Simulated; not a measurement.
# 1T-CaBr₂ 4 layers: how its atoms lie

1T-CaBr₂ 4 layers; a = 4.213 Å in the plane. The picture shows the structure after relaxing cell and atoms with PBE with D3(BJ) dispersion.

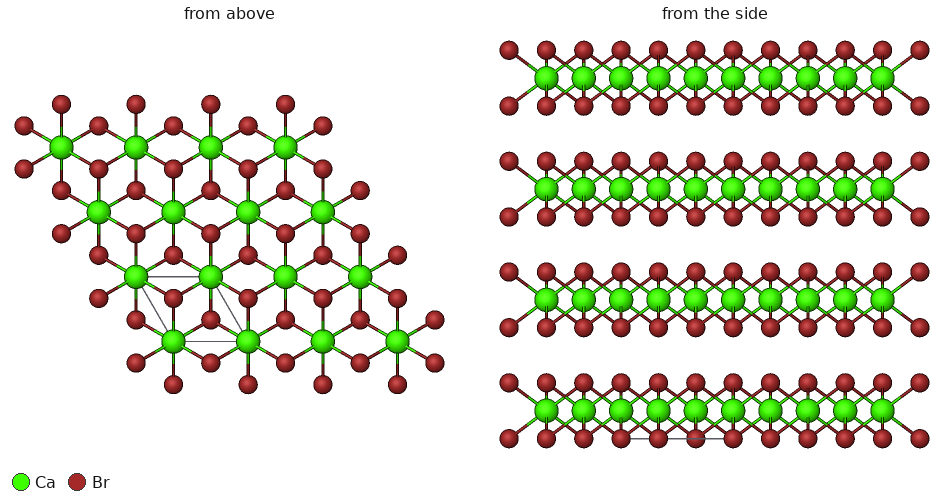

Four layers lie on one another. The gap between them, from the highest nuclei of one to the lowest of the next, measures 3.11 Å, and no bonds cross it. The closest atoms on its two sides are 3.95 Å apart. Each Ca has six Br neighbours, 2.89–2.90 Å away, at the corners of an octahedron. Seen from above, the upper and lower neighbours of Ca show at different places, turned by about 60°, which tells the octahedron from a prism.

Cost of the run (cell relaxation, PBE-D3(BJ), CaBr2, 12 atoms, k-mesh 12×12×1, cutoff 420 eV): 2.1 min of wall time on 4 threads of Intel Xeon Platinum 8488C (Sapphire Rapids), shared host.
